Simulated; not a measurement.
Run report: GaSiH₄Cl₃O, molecular dynamics (part 1 of 4)

System: GaSiH₄Cl₃O.
Method: RKS B3LYP/def2-SVP.

It belongs to a series of runs on one base structure; here: dynamics from the highest image of the converged band. Figures and captions count atoms from 1; the log counts them from 0 in places.

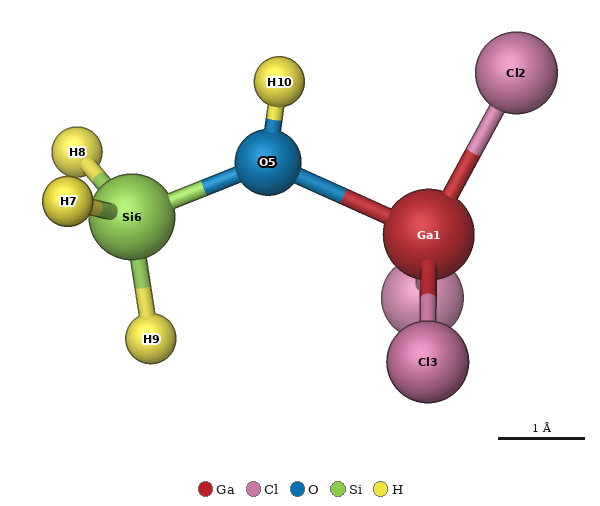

The structure as given in the input (ball-and-stick view, seen at a tilt; atoms are numbered from 1 in the order of the input). Sticks mark near contacts.

**Summary**

```csv
quantity,value
outcome,finished
mean temperature over the second half,48 K
trajectory,"200 steps, 100 fs"
ensemble,nve
temperature in the input,100.0 K
time step,0.5 fs
potential energy (last step),−99922.3045 eV
mean-field energy (last step),−99922.3045 eV
largest force (length of the vector) (last step),0.522 eV/Å
hardware,"4 threads of Arm Neoverse V2, 24 GiB of memory available, shared host"
wall time,8.4 min (CPU time 31 min)
peak memory,0.44 GiB
```

So short a trajectory is not equilibrated.

**Input**
```yaml
crystal:
  periodic: [false, false, false]
  atoms:
    - { symbol: Ga, position_ang: [-0.00405, -0.001705, 0.156357] }
    - { symbol: Cl, position_ang: [0.353266, 0.712133, 2.185657] }
    - { symbol: Cl, position_ang: [1.684194, -0.136796, -1.193397] }
    - { symbol: Cl, position_ang: [-1.939107, 0.391056, -0.73778] }
    - { symbol: O, position_ang: [-0.231402, -1.9638, 0.760108] }
    - { symbol: Si, position_ang: [-0.671659, -3.400365, -0.09448] }
    - { symbol: H, position_ang: [0.420448, -4.389332, 0.083326] }
    - { symbol: H, position_ang: [-1.939769, -3.90685, 0.486818] }
    - { symbol: H, position_ang: [-0.819449, -2.959976, -1.49638] }
    - { symbol: H, position_ang: [-0.103572, -1.981965, 1.72327] }
basis:
  gaussian: { orbitals: def2-SVP }
hamiltonian:
  xc: b3lyp
md:
  timestep: 0.5
  n_steps: 200
  ensemble: nve
  temperature: 100.0
  initial_velocities: maxwell_boltzmann
  seed: 8206
```

Launch command:
```bash
dft run input.yaml --threads 4 --pin off --max-ram 5120MiB --backend cpu --events-out ev --progress --plain --runs-dir out
```

**Output**
```
Engine: dft, aarch64-unknown-linux-gnu
Functional definition: B3LYP
  parameter a0 = 0.2
  parameter ax = 0.72
  parameter ac = 0.81
  exchange = (1 - a0 - ax)*slater_x + ax*b88_x + a0*exact_x
  correlation = (1 - ac)*vwn_rpa_c + ac*lyp_c
1369 factors; integrals over basis functions are off by at most 3.0e-4 eV
mean field evaluation 1: about -99917.9818 eV, gradient 5.1e1 eV
mean field evaluation 2: about -99911.9428 eV, gradient 7.9e1 eV
mean field evaluation 4: about -99922.3400 eV, gradient 3.1e0 eV
mean field evaluation 8: about -99922.3588 eV, gradient 3.0e-2 eV
mean field -99922.35881926 eV, -3672.0789568005 hartree, gradient 7.3e-5 eV, S^2 0.000000; 0 other end points of the search recorded, 0 dependent functions left out
the calculation of the forces begins
reference -99922.35911341 eV, -3672.0789676101 hartree; 54, 54 occupied and 84, 84 virtual orbitals, 1369 factors
md step     0: t =     0.00 fs  T =   100.0 K  F+E_penalty+E_count = -99922.35881926 eV  E_kin = 0.103408 eV  conserved = -99922.25541126 eV  (23 SCF iters)
these checks for a lower state are left out or cut short: starts, cluster_reference, orbital_swaps, neighbouring_geometries, increment
1369 factors; integrals over basis functions are off by at most 3.0e-4 eV
mean field evaluation 16: about -99922.3578 eV, gradient 3.3e-1 eV
mean field -99922.35811286 eV, -3672.0789308408 hartree, gradient 8.4e-6 eV, S^2 0.000000; 0 other end points of the search recorded, 0 dependent functions left out
the calculation of the forces begins
reference -99922.35840715 eV, -3672.0789416555 hartree; 54, 54 occupied and 84, 84 virtual orbitals, 1369 factors
md step     1: t =     0.50 fs  T =    99.3 K  F+E_penalty+E_count = -99922.35811286 eV  E_kin = 0.102707 eV  conserved = -99922.25540599 eV  (23 SCF iters)
[... from here on the SCF iterations and repeated set-up lines of each step are left out, up to the last step ...]
md step     2: t =     1.00 fs  T =    97.3 K  F+E_penalty+E_count = -99922.35597314 eV  E_kin = 0.100584 eV  conserved = -99922.25538898 eV  (23 SCF iters)
md step     3: t =     1.50 fs  T =    94.1 K  F+E_penalty+E_count = -99922.35267309 eV  E_kin = 0.097308 eV  conserved = -99922.25536479 eV  (23 SCF iters)
md step     4: t =     2.00 fs  T =    90.2 K  F+E_penalty+E_count = -99922.34859885 eV  E_kin = 0.093260 eV  conserved = -99922.25533900 eV  (22 SCF iters)
md step     5: t =     2.50 fs  T =    85.9 K  F+E_penalty+E_count = -99922.34416058 eV  E_kin = 0.088844 eV  conserved = -99922.25531688 eV  (21 SCF iters)
md step     6: t =     3.00 fs  T =    81.6 K  F+E_penalty+E_count = -99922.33971236 eV  E_kin = 0.084411 eV  conserved = -99922.25530113 eV  (21 SCF iters)
md step     7: t =     3.50 fs  T =    77.6 K  F+E_penalty+E_count = -99922.33550510 eV  E_kin = 0.080213 eV  conserved = -99922.25529251 eV  (21 SCF iters)
md step     8: t =     4.00 fs  T =    73.9 K  F+E_penalty+E_count = -99922.33167597 eV  E_kin = 0.076386 eV  conserved = -99922.25528991 eV  (22 SCF iters)
md step     9: t =     4.50 fs  T =    70.6 K  F+E_penalty+E_count = -99922.32826885 eV  E_kin = 0.072978 eV  conserved = -99922.25529077 eV  (22 SCF iters)
md step    10: t =     5.00 fs  T =    67.7 K  F+E_penalty+E_count = -99922.32527043 eV  E_kin = 0.069977 eV  conserved = -99922.25529330 eV  (21 SCF iters)
md step    11: t =     5.50 fs  T =    65.1 K  F+E_penalty+E_count = -99922.32263931 eV  E_kin = 0.067343 eV  conserved = -99922.25529676 eV  (21 SCF iters)
md step    12: t =     6.00 fs  T =    62.9 K  F+E_penalty+E_count = -99922.32031763 eV  E_kin = 0.065016 eV  conserved = -99922.25530162 eV  (21 SCF iters)
md step    13: t =     6.50 fs  T =    60.8 K  F+E_penalty+E_count = -99922.31822557 eV  E_kin = 0.062917 eV  conserved = -99922.25530836 eV  (22 SCF iters)
md step    14: t =     7.00 fs  T =    58.9 K  F+E_penalty+E_count = -99922.31625485 eV  E_kin = 0.060938 eV  conserved = -99922.25531635 eV  (21 SCF iters)
md step    15: t =     7.50 fs  T =    57.0 K  F+E_penalty+E_count = -99922.31428008 eV  E_kin = 0.058957 eV  conserved = -99922.25532309 eV  (23 SCF iters)
md step    16: t =     8.00 fs  T =    55.0 K  F+E_penalty+E_count = -99922.31219809 eV  E_kin = 0.056873 eV  conserved = -99922.25532486 eV  (23 SCF iters)
md step    17: t =     8.50 fs  T =    52.9 K  F+E_penalty+E_count = -99922.30998501 eV  E_kin = 0.054667 eV  conserved = -99922.25531845 eV  (23 SCF iters)
md step    18: t =     9.00 fs  T =    50.7 K  F+E_penalty+E_count = -99922.30774504 eV  E_kin = 0.052442 eV  conserved = -99922.25530294 eV  (23 SCF iters)
md step    19: t =     9.50 fs  T =    48.8 K  F+E_penalty+E_count = -99922.30572267 eV  E_kin = 0.050442 eV  conserved = -99922.25528105 eV  (23 SCF iters)
md step    20: t =    10.00 fs  T =    47.4 K  F+E_penalty+E_count = -99922.30426203 eV  E_kin = 0.049004 eV  conserved = -99922.25525816 eV  (26 SCF iters)
md step    21: t =    10.50 fs  T =    46.9 K  F+E_penalty+E_count = -99922.30372199 eV  E_kin = 0.048481 eV  conserved = -99922.25524087 eV  (22 SCF iters)
md step    22: t =    11.00 fs  T =    47.5 K  F+E_penalty+E_count = -99922.30437214 eV  E_kin = 0.049137 eV  conserved = -99922.25523496 eV  (23 SCF iters)
md step    23: t =    11.50 fs  T =    49.4 K  F+E_penalty+E_count = -99922.30630414 eV  E_kin = 0.051061 eV  conserved = -99922.25524314 eV  (23 SCF iters)
md step    24: t =    12.00 fs  T =    52.3 K  F+E_penalty+E_count = -99922.30938867 eV  E_kin = 0.054124 eV  conserved = -99922.25526418 eV  (21 SCF iters)
md step    25: t =    12.50 fs  T =    56.1 K  F+E_penalty+E_count = -99922.31329291 eV  E_kin = 0.057999 eV  conserved = -99922.25529365 eV  (21 SCF iters)
md step    26: t =    13.00 fs  T =    60.2 K  F+E_penalty+E_count = -99922.31755200 eV  E_kin = 0.062227 eV  conserved = -99922.25532506 eV  (21 SCF iters)
md step    27: t =    13.50 fs  T =    64.1 K  F+E_penalty+E_count = -99922.32167230 eV  E_kin = 0.066320 eV  conserved = -99922.25535186 eV  (21 SCF iters)
md step    28: t =    14.00 fs  T =    67.6 K  F+E_penalty+E_count = -99922.32523277 eV  E_kin = 0.069863 eV  conserved = -99922.25536954 eV  (21 SCF iters)
md step    29: t =    14.50 fs  T =    70.2 K  F+E_penalty+E_count = -99922.32795340 eV  E_kin = 0.072576 eV  conserved = -99922.25537711 eV  (21 SCF iters)
md step    30: t =    15.00 fs  T =    71.9 K  F+E_penalty+E_count = -99922.32971273 eV  E_kin = 0.074337 eV  conserved = -99922.25537611 eV  (21 SCF iters)
md step    31: t =    15.50 fs  T =    72.7 K  F+E_penalty+E_count = -99922.33052235 eV  E_kin = 0.075152 eV  conserved = -99922.25537015 eV  (21 SCF iters)
md step    32: t =    16.00 fs  T =    72.6 K  F+E_penalty+E_count = -99922.33047695 eV  E_kin = 0.075115 eV  conserved = -99922.25536153 eV  (21 SCF iters)
md step    33: t =    16.50 fs  T =    71.9 K  F+E_penalty+E_count = -99922.32971362 eV  E_kin = 0.074362 eV  conserved = -99922.25535189 eV  (23 SCF iters)
md step    34: t =    17.00 fs  T =    70.6 K  F+E_penalty+E_count = -99922.32838998 eV  E_kin = 0.073049 eV  conserved = -99922.25534101 eV  (22 SCF iters)
md step    35: t =    17.50 fs  T =    69.0 K  F+E_penalty+E_count = -99922.32668368 eV  E_kin = 0.071355 eV  conserved = -99922.25532871 eV  (22 SCF iters)
md step    36: t =    18.00 fs  T =    67.2 K  F+E_penalty+E_count = -99922.32479319 eV  E_kin = 0.069477 eV  conserved = -99922.25531585 eV  (21 SCF iters)
md step    37: t =    18.50 fs  T =    65.4 K  F+E_penalty+E_count = -99922.32292364 eV  E_kin = 0.067619 eV  conserved = -99922.25530468 eV  (22 SCF iters)
md step    38: t =    19.00 fs  T =    63.8 K  F+E_penalty+E_count = -99922.32125112 eV  E_kin = 0.065953 eV  conserved = -99922.25529826 eV  (22 SCF iters)
md step    39: t =    19.50 fs  T =    62.4 K  F+E_penalty+E_count = -99922.31987483 eV  E_kin = 0.064576 eV  conserved = -99922.25529922 eV  (22 SCF iters)
md step    40: t =    20.00 fs  T =    61.4 K  F+E_penalty+E_count = -99922.31877646 eV  E_kin = 0.063468 eV  conserved = -99922.25530844 eV  (21 SCF iters)
md step    41: t =    20.50 fs  T =    60.4 K  F+E_penalty+E_count = -99922.31780697 eV  E_kin = 0.062483 eV  conserved = -99922.25532429 eV  (21 SCF iters)
md step    42: t =    21.00 fs  T =    59.3 K  F+E_penalty+E_count = -99922.31671348 eV  E_kin = 0.061371 eV  conserved = -99922.25534264 eV  (21 SCF iters)
md step    43: t =    21.50 fs  T =    57.9 K  F+E_penalty+E_count = -99922.31520478 eV  E_kin = 0.059847 eV  conserved = -99922.25535787 eV  (21 SCF iters)
md step    44: t =    22.00 fs  T =    55.8 K  F+E_penalty+E_count = -99922.31303975 eV  E_kin = 0.057676 eV  conserved = -99922.25536420 eV  (21 SCF iters)
md step    45: t =    22.50 fs  T =    53.0 K  F+E_penalty+E_count = -99922.31011346 eV  E_kin = 0.054755 eV  conserved = -99922.25535861 eV  (25 SCF iters)
md step    46: t =    23.00 fs  T =    49.5 K  F+E_penalty+E_count = -99922.30650867 eV  E_kin = 0.051167 eV  conserved = -99922.25534144 eV  (22 SCF iters)
md step    47: t =    23.50 fs  T =    45.6 K  F+E_penalty+E_count = -99922.30249409 eV  E_kin = 0.047178 eV  conserved = -99922.25531606 eV  (22 SCF iters)
md step    48: t =    24.00 fs  T =    41.8 K  F+E_penalty+E_count = -99922.29846829 eV  E_kin = 0.043180 eV  conserved = -99922.25528833 eV  (22 SCF iters)
md step    49: t =    24.50 fs  T =    38.3 K  F+E_penalty+E_count = -99922.29486700 eV  E_kin = 0.039603 eV  conserved = -99922.25526436 eV  (22 SCF iters)
md step    50: t =    25.00 fs  T =    35.6 K  F+E_penalty+E_count = -99922.29206806 eV  E_kin = 0.036820 eV  conserved = -99922.25524814 eV  (22 SCF iters)
md step    51: t =    25.50 fs  T =    33.9 K  F+E_penalty+E_count = -99922.29032651 eV  E_kin = 0.035085 eV  conserved = -99922.25524130 eV  (21 SCF iters)
md step    52: t =    26.00 fs  T =    33.4 K  F+E_penalty+E_count = -99922.28975183 eV  E_kin = 0.034509 eV  conserved = -99922.25524258 eV  (21 SCF iters)
md step    53: t =    26.50 fs  T =    33.9 K  F+E_penalty+E_count = -99922.29032424 eV  E_kin = 0.035074 eV  conserved = -99922.25524999 eV  (21 SCF iters)
md step    54: t =    27.00 fs  T =    35.5 K  F+E_penalty+E_count = -99922.29192724 eV  E_kin = 0.036666 eV  conserved = -99922.25526148 eV  (21 SCF iters)
md step    55: t =    27.50 fs  T =    37.8 K  F+E_penalty+E_count = -99922.29437928 eV  E_kin = 0.039104 eV  conserved = -99922.25527572 eV  (21 SCF iters)
md step    56: t =    28.00 fs  T =    40.8 K  F+E_penalty+E_count = -99922.29745455 eV  E_kin = 0.042163 eV  conserved = -99922.25529201 eV  (21 SCF iters)
md step    57: t =    28.50 fs  T =    44.1 K  F+E_penalty+E_count = -99922.30089555 eV  E_kin = 0.045586 eV  conserved = -99922.25530942 eV  (22 SCF iters)
md step    58: t =    29.00 fs  T =    47.5 K  F+E_penalty+E_count = -99922.30442729 eV  E_kin = 0.049101 eV  conserved = -99922.25532637 eV  (22 SCF iters)
md step    59: t =    29.50 fs  T =    50.7 K  F+E_penalty+E_count = -99922.30778133 eV  E_kin = 0.052441 eV  conserved = -99922.25534064 eV  (21 SCF iters)
md step    60: t =    30.00 fs  T =    53.6 K  F+E_penalty+E_count = -99922.31073217 eV  E_kin = 0.055383 eV  conserved = -99922.25534948 eV  (23 SCF iters)
md step    61: t =    30.50 fs  T =    55.9 K  F+E_penalty+E_count = -99922.31314074 eV  E_kin = 0.057790 eV  conserved = -99922.25535085 eV  (23 SCF iters)
md step    62: t =    31.00 fs  T =    57.7 K  F+E_penalty+E_count = -99922.31498964 eV  E_kin = 0.059646 eV  conserved = -99922.25534351 eV  (23 SCF iters)
md step    63: t =    31.50 fs  T =    59.1 K  F+E_penalty+E_count = -99922.31639626 eV  E_kin = 0.061067 eV  conserved = -99922.25532906 eV  (23 SCF iters)
md step    64: t =    32.00 fs  T =    60.2 K  F+E_penalty+E_count = -99922.31758748 eV  E_kin = 0.062275 eV  conserved = -99922.25531207 eV  (23 SCF iters)
md step    65: t =    32.50 fs  T =    61.4 K  F+E_penalty+E_count = -99922.31883437 eV  E_kin = 0.063537 eV  conserved = -99922.25529745 eV  (23 SCF iters)
md step    66: t =    33.00 fs  T =    62.9 K  F+E_penalty+E_count = -99922.32036795 eV  E_kin = 0.065077 eV  conserved = -99922.25529048 eV  (21 SCF iters)
md step    67: t =    33.50 fs  T =    64.8 K  F+E_penalty+E_count = -99922.32229896 eV  E_kin = 0.067005 eV  conserved = -99922.25529387 eV  (22 SCF iters)
md step    68: t =    34.00 fs  T =    67.0 K  F+E_penalty+E_count = -99922.32457576 eV  E_kin = 0.069269 eV  conserved = -99922.25530688 eV  (26 SCF iters)
md step    69: t =    34.50 fs  T =    69.3 K  F+E_penalty+E_count = -99922.32699512 eV  E_kin = 0.071669 eV  conserved = -99922.25532583 eV  (21 SCF iters)
md step    70: t =    35.00 fs  T =    71.5 K  F+E_penalty+E_count = -99922.32925954 eV  E_kin = 0.073914 eV  conserved = -99922.25534582 eV  (21 SCF iters)
md step    71: t =    35.50 fs  T =    73.2 K  F+E_penalty+E_count = -99922.33105522 eV  E_kin = 0.075693 eV  conserved = -99922.25536185 eV  (22 SCF iters)
md step    72: t =    36.00 fs  T =    74.2 K  F+E_penalty+E_count = -99922.33212464 eV  E_kin = 0.076753 eV  conserved = -99922.25537180 eV  (22 SCF iters)
md step    73: t =    36.50 fs  T =    74.4 K  F+E_penalty+E_count = -99922.33230765 eV  E_kin = 0.076933 eV  conserved = -99922.25537485 eV  (22 SCF iters)
md step    74: t =    37.00 fs  T =    73.7 K  F+E_penalty+E_count = -99922.33155306 eV  E_kin = 0.076181 eV  conserved = -99922.25537186 eV  (22 SCF iters)
md step    75: t =    37.50 fs  T =    72.1 K  F+E_penalty+E_count = -99922.32990558 eV  E_kin = 0.074541 eV  conserved = -99922.25536425 eV  (22 SCF iters)
md step    76: t =    38.00 fs  T =    69.8 K  F+E_penalty+E_count = -99922.32748375 eV  E_kin = 0.072131 eV  conserved = -99922.25535307 eV  (22 SCF iters)
md step    77: t =    38.50 fs  T =    66.8 K  F+E_penalty+E_count = -99922.32446168 eV  E_kin = 0.069122 eV  conserved = -99922.25533919 eV  (23 SCF iters)
md step    78: t =    39.00 fs  T =    63.6 K  F+E_penalty+E_count = -99922.32105825 eV  E_kin = 0.065735 eV  conserved = -99922.25532303 eV  (23 SCF iters)
md step    79: t =    39.50 fs  T =    60.2 K  F+E_penalty+E_count = -99922.31753170 eV  E_kin = 0.062227 eV  conserved = -99922.25530489 eV  (23 SCF iters)
md step    80: t =    40.00 fs  T =    56.9 K  F+E_penalty+E_count = -99922.31417074 eV  E_kin = 0.058885 eV  conserved = -99922.25528612 eV  (23 SCF iters)
md step    81: t =    40.50 fs  T =    54.2 K  F+E_penalty+E_count = -99922.31127053 eV  E_kin = 0.056001 eV  conserved = -99922.25526969 eV  (23 SCF iters)
md step    82: t =    41.00 fs  T =    52.1 K  F+E_penalty+E_count = -99922.30908832 eV  E_kin = 0.053829 eV  conserved = -99922.25525932 eV  (23 SCF iters)
md step    83: t =    41.50 fs  T =    50.8 K  F+E_penalty+E_count = -99922.30778706 eV  E_kin = 0.052529 eV  conserved = -99922.25525825 eV  (23 SCF iters)
md step    84: t =    42.00 fs  T =    50.4 K  F+E_penalty+E_count = -99922.30738595 eV  E_kin = 0.052119 eV  conserved = -99922.25526711 eV  (23 SCF iters)
md step    85: t =    42.50 fs  T =    50.7 K  F+E_penalty+E_count = -99922.30774567 eV  E_kin = 0.052461 eV  conserved = -99922.25528464 eV  (21 SCF iters)
md step    86: t =    43.00 fs  T =    51.5 K  F+E_penalty+E_count = -99922.30859728 eV  E_kin = 0.053292 eV  conserved = -99922.25530505 eV  (21 SCF iters)
md step    87: t =    43.50 fs  T =    52.5 K  F+E_penalty+E_count = -99922.30962137 eV  E_kin = 0.054299 eV  conserved = -99922.25532269 eV  (22 SCF iters)
md step    88: t =    44.00 fs  T =    53.4 K  F+E_penalty+E_count = -99922.31054106 eV  E_kin = 0.055209 eV  conserved = -99922.25533251 eV  (21 SCF iters)
md step    89: t =    44.50 fs  T =    54.0 K  F+E_penalty+E_count = -99922.31120181 eV  E_kin = 0.055869 eV  conserved = -99922.25533263 eV  (21 SCF iters)
md step    90: t =    45.00 fs  T =    54.4 K  F+E_penalty+E_count = -99922.31160506 eV  E_kin = 0.056281 eV  conserved = -99922.25532363 eV  (21 SCF iters)
md step    91: t =    45.50 fs  T =    54.7 K  F+E_penalty+E_count = -99922.31189242 eV  E_kin = 0.056583 eV  conserved = -99922.25530959 eV  (22 SCF iters)
md step    92: t =    46.00 fs  T =    55.1 K  F+E_penalty+E_count = -99922.31228521 eV  E_kin = 0.056990 eV  conserved = -99922.25529538 eV  (25 SCF iters)
md step    93: t =    46.50 fs  T =    55.8 K  F+E_penalty+E_count = -99922.31300836 eV  E_kin = 0.057723 eV  conserved = -99922.25528522 eV  (21 SCF iters)
md step    94: t =    47.00 fs  T =    57.0 K  F+E_penalty+E_count = -99922.31422330 eV  E_kin = 0.058942 eV  conserved = -99922.25528153 eV  (21 SCF iters)
md step    95: t =    47.50 fs  T =    58.7 K  F+E_penalty+E_count = -99922.31598932 eV  E_kin = 0.060705 eV  conserved = -99922.25528449 eV  (22 SCF iters)
md step    96: t =    48.00 fs  T =    60.9 K  F+E_penalty+E_count = -99922.31826036 eV  E_kin = 0.062968 eV  conserved = -99922.25529265 eV  (22 SCF iters)
md step    97: t =    48.50 fs  T =    63.4 K  F+E_penalty+E_count = -99922.32090946 eV  E_kin = 0.065606 eV  conserved = -99922.25530320 eV  (22 SCF iters)
md step    98: t =    49.00 fs  T =    66.2 K  F+E_penalty+E_count = -99922.32376721 eV  E_kin = 0.068453 eV  conserved = -99922.25531442 eV  (22 SCF iters)
md step    99: t =    49.50 fs  T =    69.0 K  F+E_penalty+E_count = -99922.32665127 eV  E_kin = 0.071326 eV  conserved = -99922.25532560 eV  (21 SCF iters)
md step   100: t =    50.00 fs  T =    71.6 K  F+E_penalty+E_count = -99922.32937772 eV  E_kin = 0.074040 eV  conserved = -99922.25533727 eV  (22 SCF iters)
md step   101: t =    50.50 fs  T =    73.9 K  F+E_penalty+E_count = -99922.33175432 eV  E_kin = 0.076404 eV  conserved = -99922.25535011 eV  (22 SCF iters)
md step   102: t =    51.00 fs  T =    75.6 K  F+E_penalty+E_count = -99922.33357138 eV  E_kin = 0.078208 eV  conserved = -99922.25536369 eV  (23 SCF iters)
```
